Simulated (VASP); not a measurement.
# MgI2: band edges, masses and strain

Wanted: where the band edges of MgI2 lie, how heavy the carriers are and how strain moves the gap. The cell is generated by rule, not measured, and may not be a known phase.

Method: PBE; plane waves and PAW (Mg, I), in the first sound run; inputs show where later runs differ, in VASP 6.6.1.

The structure was built from a prototype and need not be the compound's stable phase.

### Step 1. Set-up

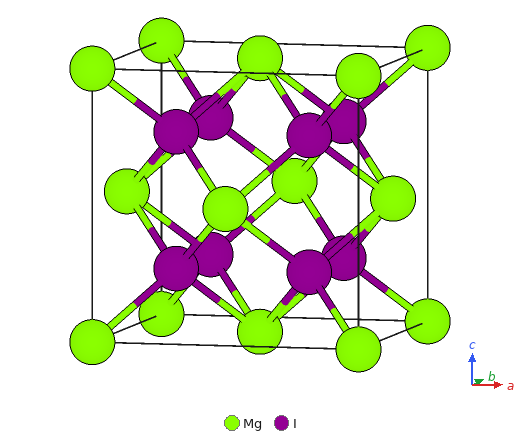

The starting structure, seen slightly off an axis (magnesium green, iodine purple). This picture shows the conventional cell, with its axes. Some periodic images of atoms are drawn too.

Coordinates:

```xyz
3
Lattice="0.0000 3.5066 3.5066 3.5066 0.0000 3.5066 3.5066 3.5066 0.0000" Properties=species:S:1:pos:R:3 pbc="T T T"
Mg    0.0000    0.0000    0.0000
I     1.7533    1.7533    1.7533
I     5.2599    5.2599    5.2599
```

### Step 2. Relaxation of the atoms

The cell is kept as given; the atoms are relaxed first, so that no residual force shifts the band edges.

Input file INCAR:

```
SYSTEM = MgI2
PREC = Accurate
ENCUT = 400
EDIFF = 1E-06
NELM = 100
ISMEAR = 0
SIGMA = 0.02
LREAL = .FALSE.
ALGO = Normal
GGA = PE
NBANDS = 14
LORBIT = 11
LWAVE = .FALSE.
LCHARG = .FALSE.
KPAR = 4
IBRION = 2
NSW = 40
ISIF = 2
EDIFFG = -0.005
```

Input file POSCAR:

```
MgI2
1.0
    0.0000000000      3.5065900000      3.5065900000
    3.5065900000      0.0000000000      3.5065900000
    3.5065900000      3.5065900000      0.0000000000
Mg I
1 2
Direct
    0.0000000000      0.0000000000      0.0000000000
    0.2500000000      0.2500000000      0.2500000000
    0.7500000000      0.7500000000      0.7500000000
```

Input file KPOINTS:

```
Automatic mesh
0
Gamma
8 8 8
0 0 0
```

Potentials, in the order of the species: Mg and I (PBE family, release 64).

The run is started by

```
$ mpirun -np 4 vasp_std
```

Output:

```text
[banner, memory and clock lines left out]
running    4 mpi-ranks, on    1 nodes
 distrk:  each k-point on    1 cores,    4 groups
 distr:  one band on    1 cores,    1 groups

 POSCAR found type information on POSCAR MgI
 POSCAR found :  2 types and       3 ions
 LDA part: xc-table for (Slater+PW92), standard interpolation
 POSCAR, INCAR and KPOINTS ok, starting setup
 FFT: planning ... GRIDC
 FFT: planning ... GRID_SOFT
 FFT: planning ... GRID
 WAVECAR not read
 entering main loop
       N       E                     dE             d eps       ncg     rms          rms(c)
DAV:   1     0.682802193809E+02    0.68280E+02   -0.51282E+03   812   0.738E+02
DAV:   2    -0.125192946880E+01   -0.69532E+02   -0.63335E+02  1090   0.133E+02
DAV:   3    -0.609715382967E+01   -0.48452E+01   -0.48197E+01  1096   0.396E+01
DAV:   4    -0.618256670730E+01   -0.85413E-01   -0.85404E-01  1116   0.638E+00
DAV:   5    -0.618324801522E+01   -0.68131E-03   -0.68130E-03  1088   0.508E-01    0.701E+00
DAV:   6    -0.594182462083E+01    0.24142E+00   -0.20374E-01   938   0.230E+00    0.442E+00
DAV:   7    -0.588799149397E+01    0.53833E-01   -0.20160E-01   998   0.229E+00    0.112E+00
DAV:   8    -0.588656840395E+01    0.14231E-02   -0.17006E-02   908   0.726E-01    0.147E-01
DAV:   9    -0.588653388811E+01    0.34516E-04   -0.85899E-04  1022   0.191E-01    0.471E-02
DAV:  10    -0.588657578806E+01   -0.41900E-04   -0.55845E-05   982   0.482E-02    0.155E-02
DAV:  11    -0.588660372778E+01   -0.27940E-04   -0.34427E-05   902   0.348E-02    0.189E-02
DAV:  12    -0.588660390653E+01   -0.17875E-06   -0.25826E-06  1026   0.918E-03
   1 F= -.58866039E+01 E0= -.58866039E+01  d E =-.588660E+01
 curvature:   0.00 expect dE= 0.000E+00 dE for cont linesearch  0.000E+00
 trial: gam= 0.00000 g(F)=  0.100E-46 g(S)=  0.000E+00 ort = 0.000E+00 (trialstep = 0.100E+01)
 search vector abs. value=  0.100E-09
 reached required accuracy - stopping structural energy minimisation
```

The job ended after 9.8 s (4 MPI ranks of AMD EPYC 7R43, shared host; peak memory 0.61 GiB).

The logs omit lines about the potential files and the build; timing stands in the text.

From OUTCAR (step 2):

```text
ion  position               nearest neighbor table
   1  0.000  0.000  0.000-   2 3.04   3 3.04   3 3.04   3 3.04   3 3.04   2 3.04   2 3.04   2 3.04

  LATTYP: Found a face centered cubic cell.
 ALAT       =     7.0131800000

 Subroutine GETGRP returns: Found 48 space group operations
 (whereof 48 operations were pure point group operations)

The static configuration has the point symmetry O_h .

 Found     29 irreducible k-points:

   k-points           NKPTS =     29   k-points in BZ     NKDIM =     29   number of bands    NBANDS=     14

   dimension x,y,z NGX =    32 NGY =   32 NGZ =   32
   dimension x,y,z NGXF=    64 NGYF=   64 NGZF=   64

   ENCUT  =  400.0 eV  29.40 Ry    5.42 a.u.   8.09  8.09  8.09*2*pi/ulx,y,z

   NELECT =      16.0000    total number of electrons

 k-points in reciprocal lattice and weights: Automatic mesh
   0.00000000  0.00000000  0.00000000       0.002
   0.12500000  0.00000000  0.00000000       0.016
   0.25000000  0.00000000  0.00000000       0.016
   0.37500000  0.00000000  0.00000000       0.016
   0.50000000  0.00000000  0.00000000       0.008
   0.12500000  0.12500000  0.00000000       0.012
   0.25000000  0.12500000  0.00000000       0.047
   0.37500000  0.12500000  0.00000000       0.047
   0.50000000  0.12500000  0.00000000       0.047
[...]
-0.37500000  0.50000000  0.12500000       0.023
  -0.25000000  0.50000000  0.25000000       0.012

 average (electrostatic) potential at core
       1 -37.4615       2 -90.4017       3 -90.4017

 E-fermi :   5.8941

 k-point     1 :       0.0000    0.0000    0.0000
  band No.  band energies     occupation
    ...
      4       1.6124      2.00000
      5       1.6124      2.00000
      6       4.1061      2.00000
      7       4.1061      2.00000
      8       4.1061      2.00000
      9       6.7666      0.00000
     10       8.0736      0.00000
     11       8.0736      0.00000
     12       8.0736      0.00000
     13      10.0667      0.00000
    ...

 k-point     2 :       0.1250    0.0000    0.0000
  band No.  band energies     occupation
    ...
      4       1.6438      2.00000
      5       1.6438      2.00000
      6       3.6425      2.00000
      7       3.8873      2.00000
      8       3.8873      2.00000
      9       7.3137      0.00000
     10       8.2659      0.00000
     11       8.2659      0.00000
     12       8.3171      0.00000
     13      10.5226      0.00000
    ...

 k-point     3 :       0.2500    0.0000    0.0000
  band No.  band energies     occupation
    ...
      4       1.7513      2.00000
      5       1.7513      2.00000
      6       2.9358      2.00000
      7       3.3832      2.00000
      8       3.3832      2.00000
      9       7.8947      0.00000
     10       8.8631      0.00000
     11       8.8631      0.00000
     12       9.5478      0.00000
     13      11.6433      0.00000
    ...

  Total        5.3205698      5.3205698      5.3205698     -0.0000000      0.0000000     -0.0000000
  in kB       98.8516134     98.8516134     98.8516134     -0.0000000      0.0000000     -0.0000000
  external PRESSURE =      98.8516134 kB  Pullay stress =       0.0000000 kB

  energy-cutoff  :      400.00
  volume of cell :       86.24
      direct lattice vectors                 reciprocal lattice vectors
     0.000000000  3.506590000  3.506590000    -0.142588669  0.142588669  0.142588669
     3.506590000  0.000000000  3.506590000     0.142588669 -0.142588669  0.142588669
     3.506590000  3.506590000  0.000000000     0.142588669  0.142588669 -0.142588669

 POSITION                                       TOTAL-FORCE (eV/Angst)
 -----------------------------------------------------------------------------------
      0.00000      0.00000      0.00000         0.000000     -0.000000      0.000000
      1.75330      1.75330      1.75330         0.000000      0.000000      0.000000
      5.25989      5.25989      5.25989        -0.000000     -0.000000     -0.000000
 -----------------------------------------------------------------------------------
    total drift:                               -0.000000     -0.000000      0.000000

  FREE ENERGIE OF THE ION-ELECTRON SYSTEM (eV)
  ---------------------------------------------------
  free  energy   TOTEN  =        -5.8866039065 eV

  energy  without entropy=       -5.8866039065  energy(sigma->0) =       -5.88660391

 reached required accuracy - stopping structural energy minimisation

 total charge
# of ion       s       p       d       tot
------------------------------------------
    1        0.127   0.100   0.027   0.254
    2        1.522   2.854   0.026   4.402
    3        1.522   2.854   0.026   4.402
--------------------------------------------------
tot          3.170   5.808   0.079   9.058

[... 3 further parts left out ...]
```

CONTCAR:

```
MgI2
   1.00000000000000
     0.0000000000000000    3.5065900000000001    3.5065900000000001
     3.5065900000000001    0.0000000000000000    3.5065900000000001
     3.5065900000000001    3.5065900000000001    0.0000000000000000
  Mg              I
     1     2
Direct
     0.0000000000000000    0.0000000000000000    0.0000000000000000
     0.2500000000000000    0.2500000000000000    0.2500000000000000
     0.7500000000000000    0.7500000000000000    0.7500000000000000
```

The gap is read on the k-mesh alone, so it is an upper bound where the band edges lie off the mesh. The run keeps the 48 symmetry operations of its start, so it cannot find a distortion of lower symmetry.

The forces vanish from the start, and no atom moves.

Numbers from this step:

```
SCF cycles                     : 12
electrons                      : 16
bands                          : 14
irreducible k-points           : 29
symmetry operations            : 48
free energy (TOTEN)            : -5.887 eV
Fermi energy                   : 5.894 eV
pressure                       : 9.885 GPa
metallic                       : no
valence top at k               : 0.5, 0.5, 0
conduction bottom at k         : 0.5, 0.5, 0
least direct gap at k          : 0.5, 0.5, 0
gap on the k-mesh              : 0.3421 eV
least direct gap on the k-mesh : 0.3421 eV
```

### Step 3. Bands on a dense mesh

A dense even mesh and a path are solved together, since either alone can miss a band edge.

Edit INCAR of step 2 so:

```diff
@@ -10,3 +10,3 @@
 GGA = PE
-NBANDS = 14
+NBANDS = 21
 LORBIT = 11
@@ -15,5 +15,2 @@
 KPAR = 4
-IBRION = 2
-NSW = 40
 ISIF = 2
-EDIFFG = -0.005
```

POSCAR is that of step 2.

Input file KPOINTS:

```
Automatic mesh
0
Gamma
10 10 10
0 0 0
```

Input file KPOINTS_OPT:

```
Line mode
24
Line-mode
Reciprocal
  0.00000000   0.00000000   0.00000000 GAMMA
  0.50000000   0.00000000   0.50000000 X

  0.50000000   0.00000000   0.50000000 X
  0.50000000   0.25000000   0.75000000 W

  0.50000000   0.25000000   0.75000000 W
  0.37500000   0.37500000   0.75000000 K

  0.37500000   0.37500000   0.75000000 K
  0.00000000   0.00000000   0.00000000 GAMMA

  0.00000000   0.00000000   0.00000000 GAMMA
  0.50000000   0.50000000   0.50000000 L

  0.50000000   0.50000000   0.50000000 L
  0.62500000   0.25000000   0.62500000 U

  0.62500000   0.25000000   0.62500000 U
  0.50000000   0.25000000   0.75000000 W

  0.50000000   0.25000000   0.75000000 W
  0.50000000   0.50000000   0.50000000 L

  0.50000000   0.50000000   0.50000000 L
  0.37500000   0.37500000   0.75000000 K

  0.62500000   0.25000000   0.62500000 U
  0.50000000   0.00000000   0.50000000 X
```

The run is started by

```
$ mpirun -np 4 vasp_std
```

Output:

```text
[... set-up lines as in an earlier step ...]
 entering main loop
       N       E                     dE             d eps       ncg     rms          rms(c)
DAV:   1     0.615920276804E+02    0.61592E+02   -0.47372E+03  1990   0.488E+02
DAV:   2    -0.178006024764E+01   -0.63372E+02   -0.57161E+02  2458   0.101E+02
DAV:   3    -0.610768738938E+01   -0.43276E+01   -0.42956E+01  2573   0.276E+01
DAV:   4    -0.618245097841E+01   -0.74764E-01   -0.74754E-01  2572   0.412E+00
DAV:   5    -0.618326879293E+01   -0.81781E-03   -0.81780E-03  2538   0.362E-01    0.700E+00
DAV:   6    -0.594155417679E+01    0.24171E+00   -0.12565E-01  2187   0.153E+00    0.439E+00
DAV:   7    -0.588800702429E+01    0.53547E-01   -0.14574E-01  2290   0.158E+00    0.111E+00
DAV:   8    -0.588657465642E+01    0.14324E-02   -0.14526E-02  2194   0.523E-01    0.245E-01
DAV:   9    -0.588658980815E+01   -0.15152E-04   -0.62009E-04  2399   0.134E-01    0.731E-02
DAV:  10    -0.588661953508E+01   -0.29727E-04   -0.70378E-05  2234   0.397E-02    0.190E-02
DAV:  11    -0.588664448161E+01   -0.24947E-04   -0.31603E-05  2224   0.240E-02    0.267E-02
DAV:  12    -0.588664380052E+01    0.68109E-06   -0.30735E-06  2384   0.733E-03
   1 F= -.58866438E+01 E0= -.58866438E+01  d E =-.242090E-28
 Start KPOINTS_OPT (optional k-point list driver)
k-point batch [1-47\240]
       N       E                     dE             ncg
DAV:   1     0.317358885602E+04   -0.11692E+05     1990
DAV:   2     0.313580481918E+03   -0.28600E+04     2496
DAV:   3     0.111603729300E+03   -0.20198E+03     2477
DAV:   4     0.108289409702E+03   -0.33143E+01     2636
DAV:   5     0.108267033299E+03   -0.22376E-01     2425
DAV:   6     0.108266161066E+03   -0.87223E-03     2716
DAV:   7     0.108266139944E+03   -0.21122E-04     2132
DAV:   8     0.108266138882E+03   -0.10621E-05     1750
DAV:   9     0.108266138838E+03   -0.43563E-07     1424
[...]
k-point batch [236-240\240]
       N       E                     dE             ncg
DAV:   1     0.175037967529E+05   -0.18563E+04      210
DAV:   2     0.172062814915E+05   -0.29752E+03      279
DAV:   3     0.171840166699E+05   -0.22265E+02      245
DAV:   4     0.171836649466E+05   -0.35172E+00      251
DAV:   5     0.171836586854E+05   -0.62612E-02      240
DAV:   6     0.171836584170E+05   -0.26847E-03      262
DAV:   7     0.171836584128E+05   -0.41162E-05      229
DAV:   8     0.171836584126E+05   -0.19136E-06      174
```

Run time: 63 s. Hardware: 4 MPI ranks; peak memory 0.81 GiB; 4.1 min of CPU time.

Parts of OUTCAR (step 3):

```text
The static configuration has the point symmetry O_h .

 Found     47 irreducible k-points:

   k-points           NKPTS =     47   k-points in BZ     NKDIM =     47   number of bands    NBANDS=     21

   NELECT =      16.0000    total number of electrons

 E-fermi :   5.8906

 k-point     1 :       0.0000    0.0000    0.0000
  band No.  band energies     occupation
    ...
      4       1.6123      2.00000
      5       1.6123      2.00000
      6       4.1060      2.00000
      7       4.1060      2.00000
      8       4.1060      2.00000
      9       6.7666      0.00000
     10       8.0736      0.00000
     11       8.0736      0.00000
     12       8.0736      0.00000
     13      10.0667      0.00000
    ...

 k-point     2 :       0.1000    0.0000    0.0000
  band No.  band energies     occupation
    ...
      4       1.6321      2.00000
      5       1.6321      2.00000
      6       3.7836      2.00000
      7       3.9622      2.00000
      8       3.9622      2.00000
      9       7.1587      0.00000
     10       8.1957      0.00000
     11       8.1957      0.00000
     12       8.2090      0.00000
     13      10.3643      0.00000
    ...

  Total        5.3218295      5.3218295      5.3218295      0.0000000      0.0000000     -0.0000000
  in kB       98.8750166     98.8750166     98.8750166      0.0000000      0.0000000     -0.0000000
  external PRESSURE =      98.8750166 kB  Pullay stress =       0.0000000 kB

 POSITION                                       TOTAL-FORCE (eV/Angst)
 -----------------------------------------------------------------------------------
      0.00000      0.00000      0.00000        -0.000000     -0.000000      0.000000
      1.75330      1.75330      1.75330        -0.000000     -0.000000      0.000000
      5.25989      5.25989      5.25989         0.000000      0.000000     -0.000000
 -----------------------------------------------------------------------------------
    total drift:                               -0.000000     -0.000000      0.000000

  FREE ENERGIE OF THE ION-ELECTRON SYSTEM (eV)
  ---------------------------------------------------
  free  energy   TOTEN  =        -5.8866438005 eV

  energy  without entropy=       -5.8866438005  energy(sigma->0) =       -5.88664380

[... 7 parts as in an earlier step ...]

[... 6 further parts left out ...]
```

This step gave:

```
bands                             : 21
irreducible k-points              : 47
Fermi energy                      : 5.891 eV
pressure                          : 9.888 GPa
least gap on mesh and path        : 0.3420 eV
least direct gap on mesh and path : 0.3421 eV
valence top at k                  : 0.5, 0, 0.5
least direct gap at k             : 0.5, 0, 0.5
```

The electronic bands at the labelled points (eV, zero at the valence-band top; v1 is the highest filled band, c1 the lowest empty one):

| point | v4 | v3 | v2 | v1 | c1 | c2 | c3 | c4 |
| --- | --- | --- | --- | --- | --- | --- | --- | --- |
| Γ | -4.13 | -1.64 | -1.64 | -1.64 | 1.02 | 2.33 | 2.33 | 2.33 |
| X | -5.16 | -0.76 | -0.76 | 0.00 | 0.34 | 4.34 | 6.25 | 6.60 |
| W | -3.39 | -3.39 | -0.51 | -0.30 | 1.74 | 3.27 | 5.62 | 5.62 |
| K | -4.83 | -1.72 | -1.54 | -0.25 | 1.36 | 4.58 | 5.16 | 5.74 |
| Γ | -4.13 | -1.64 | -1.64 | -1.64 | 1.02 | 2.33 | 2.33 | 2.33 |
| L | -3.55 | -3.44 | -3.27 | -3.27 | 3.11 | 4.94 | 4.94 | 5.68 |
| U | -4.83 | -1.72 | -1.54 | -0.25 | 1.36 | 4.58 | 5.16 | 5.74 |
| W | -3.39 | -3.39 | -0.51 | -0.30 | 1.74 | 3.27 | 5.62 | 5.62 |
| L | -3.55 | -3.44 | -3.27 | -3.27 | 3.11 | 4.94 | 4.94 | 5.68 |
| K | -4.83 | -1.72 | -1.54 | -0.25 | 1.36 | 4.58 | 5.16 | 5.74 |
| jump to U | -4.83 | -1.72 | -1.54 | -0.25 | 1.36 | 4.58 | 5.16 | 5.74 |
| X | -5.16 | -0.76 | -0.76 | 0.00 | 0.34 | 4.34 | 6.25 | 6.60 |

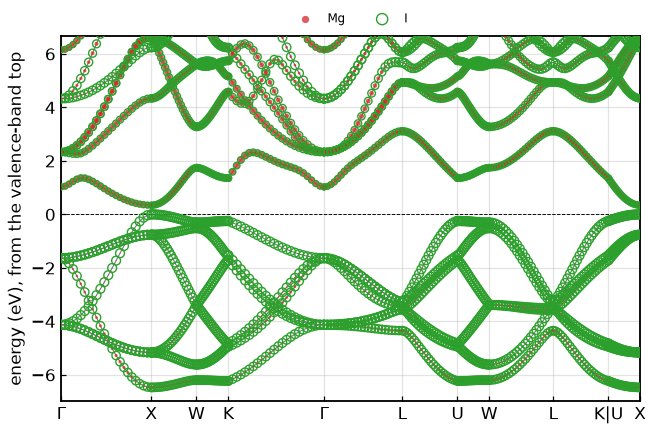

Electronic bands along the path; dots are coloured as in the legend, and their area grows with the weight.

The path shows a direct gap of 0.34 eV (valence top at X, conduction bottom at X).

(Continued in part 2 of 8.)

[Lines on the potential files, build, host, timing and source positions are cut from VASP's logs without a mark.]

[Logs are printed without paths, hosts, clocks, repeated set-up lines and the standing remarks that a program may print on its own settings, such as how far it seeks lower states.]

[Hosts, paths, dates, database ids (printed as entryN), source tags and the programs' standing remarks are cut or masked in the printed files.]

[In band tables of VASP the shares of atoms and orbitals are scaled to a sum of 1 inside the atoms' spheres.]
